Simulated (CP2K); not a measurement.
# CO (carbon monoxide) at MP2/aug-cc-pVTZ

What is the energy change on altering one bond length of CO (carbon monoxide) at MP2/aug-cc-pVTZ? 

The results are computed with CP2K 2026.2.

1 further run of the same task is left out (set aside as unsound or not needed).

## 1. The system as given

The species is CO (2 atoms), meant as a singlet with charge 0. As SMILES, `[C-]#[O+]`. Geometry: relaxed at PBE0-D4/def2-TZVP.

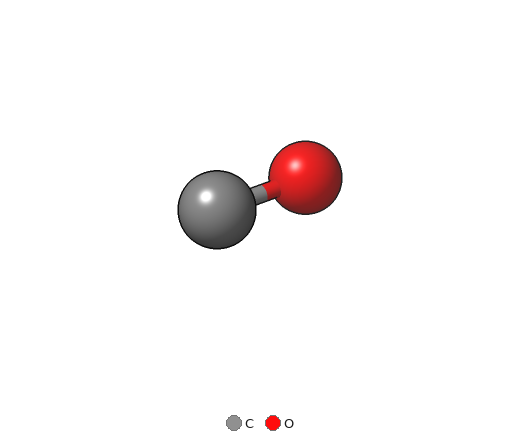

Viewed from a chosen angle; carbon grey, oxygen red.

## 2. The energy at MP2/aug-cc-pVTZ

Input file molecule.xyz:

```xyz
2

C      0.479900    -0.155100     0.247200
O     -0.479900     0.155100    -0.247200
```

Input file calc.inp:

```
&GLOBAL
    PROJECT_NAME calc
    RUN_TYPE ENERGY
    PRINT_LEVEL MEDIUM
&END GLOBAL
&FORCE_EVAL
    METHOD QUICKSTEP
    &DFT
        BASIS_SET_FILE_NAME ./aug_cc_pvtz.basis
        POTENTIAL_FILE_NAME POTENTIAL
        CHARGE 0
        MULTIPLICITY 1
        &QS
            METHOD GAPW
            EPS_DEFAULT 1.0E-10
        &END QS
        &MGRID
            CUTOFF 280
            REL_CUTOFF 50
            NGRIDS 4
        &END MGRID
        &POISSON
            PERIODIC NONE
            POISSON_SOLVER MULTIPOLE
        &END POISSON
        &SCF
            SCF_GUESS ATOMIC
            EPS_SCF 1.0E-07
            MAX_SCF 80
            ADDED_MOS 3
            &DIAGONALIZATION
                ALGORITHM STANDARD
            &END DIAGONALIZATION
            &MIXING
                METHOD DIRECT_P_MIXING
                ALPHA 0.4
            &END MIXING
        &END SCF
        &XC
            &XC_FUNCTIONAL NONE
            &END XC_FUNCTIONAL
            &HF
                FRACTION 1
                &SCREENING
                    EPS_SCHWARZ 1.0E-10
                    SCREEN_ON_INITIAL_P F
                &END SCREENING
                &INTERACTION_POTENTIAL
                    POTENTIAL_TYPE COULOMB
                &END INTERACTION_POTENTIAL
                &MEMORY
                    MAX_MEMORY 1050
                &END MEMORY
            &END HF
            &WF_CORRELATION
                &MP2
                    METHOD DIRECT_CANONICAL
                &END MP2
                MEMORY 900
            &END WF_CORRELATION
        &END XC
        &PRINT
            &MOMENTS
                PERIODIC F
                REFERENCE COM
                MAX_MOMENT 1
            &END MOMENTS
            &MO ON
                ENERGIES T
                OCCUPATION_NUMBERS T
                NDIGITS 6
                &EACH
                    QS_SCF 0
                &END EACH
                ADD_LAST NUMERIC
            &END MO
            &LOWDIN ON
            &END LOWDIN
            &HIRSHFELD OFF
            &END HIRSHFELD
            &MO_MOLDEN ON
                NDIGITS 8
            &END MO_MOLDEN
        &END PRINT
    &END DFT
    &SUBSYS
        &CELL
            ABC [angstrom] 9.6 8.9 9.1
            PERIODIC NONE
        &END CELL
        &TOPOLOGY
            COORD_FILE_NAME molecule.xyz
            COORD_FILE_FORMAT XYZ
            &CENTER_COORDINATES
            &END CENTER_COORDINATES
        &END TOPOLOGY
        &KIND C
            BASIS_SET aug-cc-pVTZ
            POTENTIAL ALL
            LEBEDEV_GRID 194
            RADIAL_GRID 100
        &END KIND
        &KIND O
            BASIS_SET aug-cc-pVTZ
            POTENTIAL ALL
            LEBEDEV_GRID 194
            RADIAL_GRID 100
        &END KIND
    &END SUBSYS
&END FORCE_EVAL
```

The run is started by

```console
$ OMP_NUM_THREADS=1 cp2k.psmp -i calc.inp > calc.out 2>&1
```

Output:

```text
CP2K| version string:                                       CP2K version 2026.2
[...]
 GLOBAL| Method name                                                        CP2K
[...]
 GLOBAL| Run type                                                         ENERGY
[...]
 DFT| Spin restricted Kohn-Sham (RKS) calculation                            RKS
 DFT| Multiplicity                                                             1
[...]
 DFT| Charge                                                                   0
[...]
 QS| Method:                                                                GAPW
[...]
 QS| Density cutoff [a.u.]:                                                140.0
[...]
 QS| Relative density cutoff [a.u.]:                                        25.0
[...]
                             - Atoms:                                          2
[...]
                             - Spherical basis functions:                     92
[...]
 Number of electrons:                                                         14
[...]
     1 P_Mix/Diag. 0.40E+00   13.3     0.59906528      -112.8832726157 -1.13E+02
[...]
    16 DIIS/Diag.  0.37E-07    0.6     0.00000002      -112.7820001378 -7.11E-14
  *** SCF run converged in    16 steps ***
[...]
  Overlap energy of the core charge distribution:               0.00001575274216
  Self energy of the core charge distribution:               -102.02286684691975
  Core Hamiltonian energy:                                    -14.22267634270838
  Hartree energy:                                              21.08940389996245
  Exchange-correlation energy:                                  0.00000000000000
  Hartree-Fock Exchange energy:                               -13.33324274602152
[...]
                     Mulliken Population Analysis
 #  Atom  Element  Kind  Atomic population                           Net charge
       1     C        1          5.866879                              0.133121
       2     O        2          8.133121                             -0.133121
 # Total charge                             14.000000                  0.000000
[...]
  Dipole moment [Debye]
    X=  0.2059469E+00 Y= -0.6676997E-01 Z=  0.1063186E+00  Total=      0.2411970
[...]
 ENERGY| Total FORCE_EVAL ( QS ) energy [hartree]           -113.171201375557942
[...]
```

Wall time 32 s (1 thread of Intel Xeon Platinum 8259CL at 2.50GHz (Skylake/Cascade Lake), shared host); peak memory 0.57 GiB.

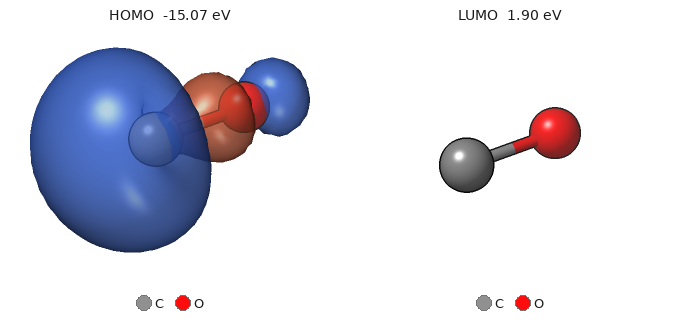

Frontier orbitals of this run, surfaces at ±0.2 Å^-3/2.

## 3. The distorted shape at the same level

Input file molecule.xyz:

```xyz
2

C      1.247744    -0.403261     0.642722
O     -0.479900     0.155100    -0.247200
```

Input file mol.inp:

```
&GLOBAL
  PROJECT_NAME mol
  RUN_TYPE ENERGY
  PRINT_LEVEL MEDIUM
&END GLOBAL

&FORCE_EVAL
  METHOD QUICKSTEP
  &DFT
    BASIS_SET_FILE_NAME ./aug_cc_pvtz.basis
    POTENTIAL_FILE_NAME POTENTIAL
    &QS
      METHOD GAPW
      EPS_DEFAULT 1.0E-10
    &END QS
    &MGRID
      CUTOFF 280
      REL_CUTOFF 50
      NGRIDS 4
    &END MGRID
    &POISSON
      PERIODIC NONE
      POISSON_SOLVER MULTIPOLE
    &END POISSON
    &SCF
      SCF_GUESS ATOMIC
      EPS_SCF 1.0E-07
      MAX_SCF 80
      ADDED_MOS 5
      &DIAGONALIZATION
        ALGORITHM STANDARD
      &END DIAGONALIZATION
      &MIXING
        METHOD DIRECT_P_MIXING
        ALPHA 0.4
      &END MIXING
    &END SCF
    &XC
      &XC_FUNCTIONAL NONE
      &END XC_FUNCTIONAL
      &HF
        FRACTION 1
        &SCREENING
          EPS_SCHWARZ 1.0E-10
        &END SCREENING
        &MEMORY
          MAX_MEMORY 1050
        &END MEMORY
      &END HF
      &WF_CORRELATION
        &MP2
          METHOD DIRECT_CANONICAL
        &END MP2
        MEMORY 900
      &END WF_CORRELATION
    &END XC
    &PRINT
      &MOMENTS
        PERIODIC F
        REFERENCE COM
        MAX_MOMENT 1
      &END MOMENTS
      &MO ON
        ENERGIES T
        OCCUPATION_NUMBERS T
        NDIGITS 6
        &EACH
          QS_SCF 0
        &END EACH
        ADD_LAST NUMERIC
      &END MO
      &LOWDIN ON
      &END LOWDIN
      &HIRSHFELD OFF
      &END HIRSHFELD
      &MO_MOLDEN ON
        NDIGITS 8
      &END MO_MOLDEN
    &END PRINT
  &END DFT
  &SUBSYS
    &CELL
      ABC 10.3 9.2 9.5
      PERIODIC NONE
    &END CELL
    &TOPOLOGY
      COORD_FILE_NAME molecule.xyz
      COORD_FILE_FORMAT XYZ
      &CENTER_COORDINATES
      &END CENTER_COORDINATES
    &END TOPOLOGY
    &KIND C
      BASIS_SET aug-cc-pVTZ
      POTENTIAL ALL
      LEBEDEV_GRID 194
      RADIAL_GRID 100
    &END KIND
    &KIND O
      BASIS_SET aug-cc-pVTZ
      POTENTIAL ALL
      LEBEDEV_GRID 194
      RADIAL_GRID 100
    &END KIND
  &END SUBSYS
&END FORCE_EVAL
```

The run is started by

```console
$ OMP_NUM_THREADS=1 cp2k.psmp -i mol.inp -o mol.out
```

Output:

```text
CP2K| version string:                                       CP2K version 2026.2
[...]
 GLOBAL| Method name                                                        CP2K
[...]
 GLOBAL| Run type                                                         ENERGY
[...]
 DFT| Spin restricted Kohn-Sham (RKS) calculation                            RKS
 DFT| Multiplicity                                                             1
[...]
 DFT| Charge                                                                   0
[...]
 QS| Method:                                                                GAPW
[...]
 QS| Density cutoff [a.u.]:                                                140.0
[...]
 QS| Relative density cutoff [a.u.]:                                        25.0
[...]
                             - Atoms:                                          2
[...]
                             - Spherical basis functions:                     92
[...]
 Number of electrons:                                                         14
[...]
     1 P_Mix/Diag. 0.40E+00   12.4     0.67602746      -111.7206983549 -1.12E+02
[...]
    55 DIIS/Diag.  0.11E-06    0.7     0.00000005      -112.3610986806  4.26E-14
  *** SCF run converged in    55 steps ***
[...]
  Overlap energy of the core charge distribution:               0.00000000000000
  Self energy of the core charge distribution:               -102.02286684691975
  Core Hamiltonian energy:                                    -15.04565640064274
  Hartree energy:                                              22.10891654265761
  Exchange-correlation energy:                                  0.00000000000000
  Hartree-Fock Exchange energy:                               -13.03941198456207
[...]
                     Mulliken Population Analysis
 #  Atom  Element  Kind  Atomic population                           Net charge
       1     C        1          5.636975                              0.363025
       2     O        2          8.363025                             -0.363025
 # Total charge                             14.000000                  0.000000
[...]
  Dipole moment [Debye]
    X=  0.2514451E+01 Y= -0.8163877E+00 Z=  0.1299464E+01  Total=      2.9457697
[...]
 ENERGY| Total FORCE_EVAL ( QS ) energy [hartree]           -112.711263530634582
[...]
```

Wall time 58 s (1 thread of Intel Xeon Platinum 8259CL at 2.50GHz (Skylake/Cascade Lake), shared host); peak memory 0.61 GiB.

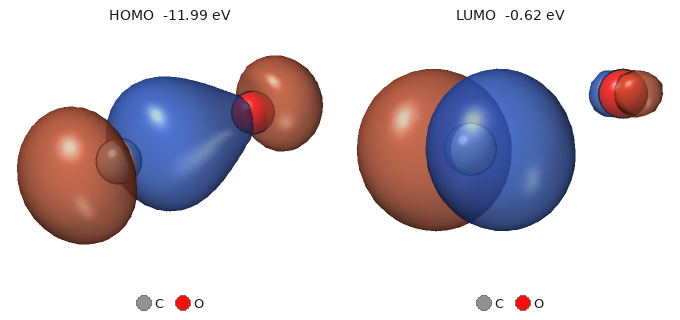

Frontier orbitals of this run, surfaces at ±0.2 Å^-3/2.

## 4. Summary of results

Level: MP2/aug-cc-pVTZ.

| quantity | value |
| --- | --- |
| first shape: total energy | -113.17120 Eh |
| first shape: dipole moment (of the density that the program reports) | 0.24 D |
| first shape: HOMO energy (Hartree–Fock orbitals) | -15.07 eV |
| first shape: LUMO energy (Hartree–Fock orbitals) | 1.90 eV |
| first shape: HOMO–LUMO gap (Hartree–Fock orbitals) | 16.97 eV |
| first shape: correlation energy | -389.2 mEh |
| distorted shape: total energy | -112.71126 Eh |
| distorted shape: dipole moment (of the density that the program reports) | 2.95 D |
| distorted shape: HOMO energy (Hartree–Fock orbitals) | -11.99 eV |
| distorted shape: LUMO energy (Hartree–Fock orbitals) | -0.62 eV |
| distorted shape: HOMO–LUMO gap (Hartree–Fock orbitals) | 11.37 eV |
| distorted shape: correlation energy | -350.2 mEh |
| energy change with the C1–O2 bond stretched from 1.123 to 2.022 Å | 12.516 eV |

What this shows: With the C1–O2 bond stretched from 1.123 to 2.022 Å the energy rises by 12.52 eV (289 kcal/mol). The first shape isn't relaxed at this level, so the change isn't measured from a minimum. A restricted reference can't describe the breaking bond well at this length.
